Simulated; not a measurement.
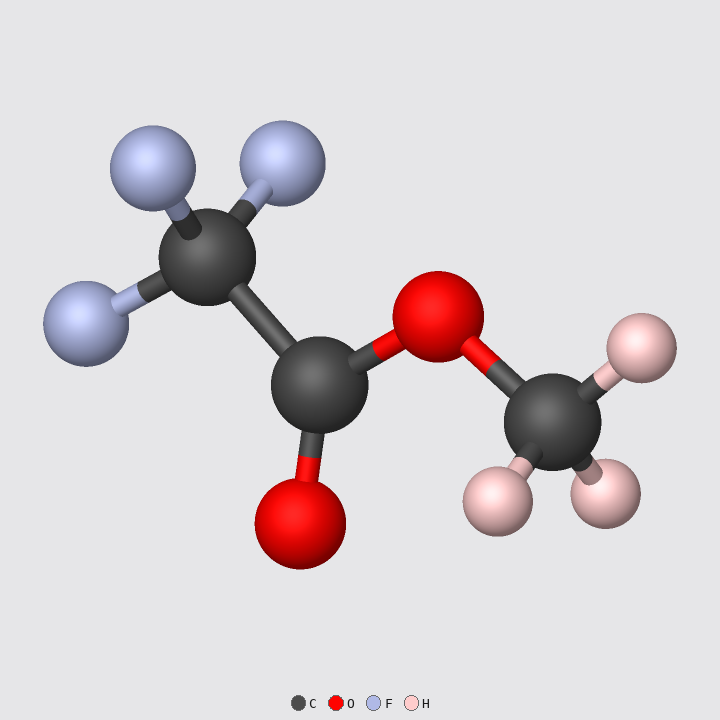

Source: calculation with the program.

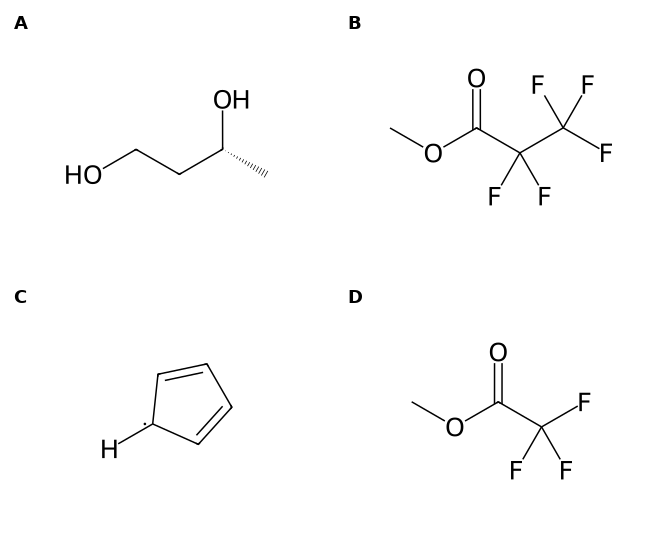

**Which structural formula matches the 3D model?**

D, `COC(=O)C(F)(F)F`.

Run times: 4 timed runs behind this took 9.5 to 27 s of wall time each, on 2 to 4 threads of AMD EPYC 7R13, plus one NVIDIA H100 GPU for 3 of the runs. Shared hosts and GPUs; development build.
